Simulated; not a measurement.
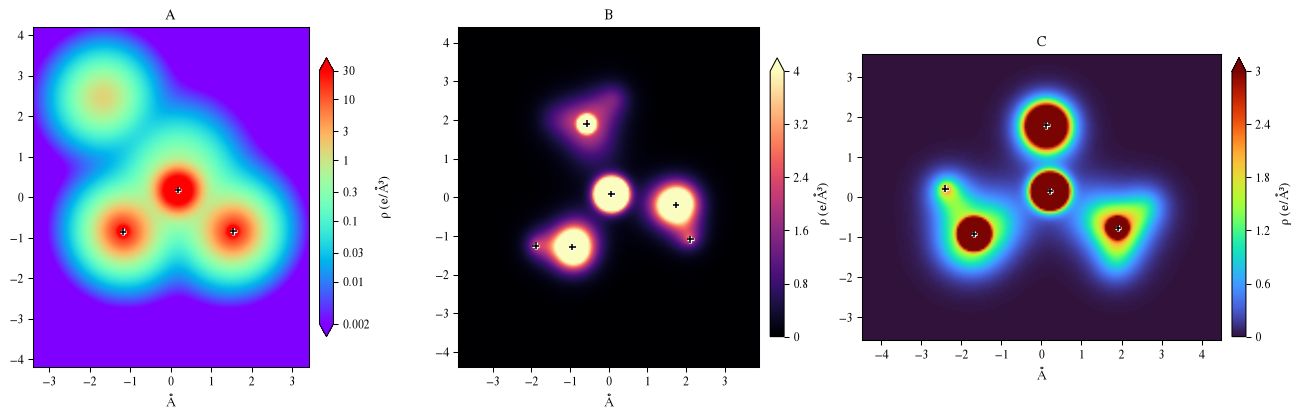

The total electron density of 3 systems, each on a plane through atoms (crosses mark nuclei in the plane).

Level of theory: RKS PBE0-D4/def2-TZVPP.

System 1: F₃GeH···HF, the plane of atoms F4, Ge1 and F5. The reactant side of a reaction path; geometry: PBE0-D4/def2-TZVP.

```tsv
atom	x (Å)	y (Å)	z (Å)
Ge	-0.6883	0.1983	0.4021
H	0.2876	0.3919	1.5409
F	-0.2648	-1.1189	-0.6310
F	-0.8479	1.5453	-0.6282
F	-2.2626	-0.1779	0.9434
H	1.6025	-0.7354	-0.9970
F	2.1735	-0.1032	-0.6303
```

System 2: CH₄AlFS···H₂, the plane of atoms Al1, S2 and H7. The reactant side of a reaction path; geometry: PBE0-D4/def2-TZVP.

```xyz
10

Al    0.0669    0.5091    0.3392
S     1.5496    1.6869   -0.7489
C    -1.4571   -0.2898   -0.5409
F     0.2068    0.4985    1.9879
H     1.5652   -1.3783    0.0946
H     1.1576   -1.6680    0.6573
H     2.2312    1.9794    0.3726
H    -2.2863    0.4217   -0.5995
H    -1.2153   -0.5922   -1.5631
H    -1.8186   -1.1675    0.0009
```

System 3: CH₅AlO₂···H₂, the plane of atoms Al1, O6 and H11. The product side of a reaction path; geometry: PBE0-D4/def2-TZVP.

```xyz
11

Al   -0.5122    0.1941    0.2078
H     0.5984    0.5160   -2.0654
C     0.9084   -0.8916    0.9588
O    -1.7824   -0.4204   -0.7446
H     0.9693    1.0470   -1.6863
O    -0.5902    1.8397    0.6146
H     1.7700   -0.2762    1.2298
H     0.5769   -1.4021    1.8683
H     1.2481   -1.6634    0.2627
H    -1.8835   -1.3449   -0.9608
H    -1.3027    2.4020    0.3150
```

Match each panel to its system.

Panel A is system 1, F₃GeH···HF: the plane holds Ge and F. Ge–F (1.70 Å): ρ is about 1.1 e/Å³ halfway. Panel B is system 3, CH₅AlO₂···H₂: the plane holds Al, C, O and H. Al–O (1.70 Å): the density is about 0.92 e/Å³ at the midpoint. Panel C is system 2, CH₄AlFS···H₂: the plane holds Al, S, C, F and H. Al–F (1.65 Å): ρ is about 0.9 e/Å³ halfway.

Timing: 3 timed runs behind this (PBE0-D4/def2-TZVPP; inputs of 7 to 11 atoms) took 1.9 to 2.4 s of wall time each, on 4 threads of Arm Neoverse V1 or Arm Neoverse V2. Launch command: `dft run in.yaml --threads 4 --pin off --events-out ev --progress --plain --max-ram 9574MiB`. The hosts were shared, and the program was a development build.
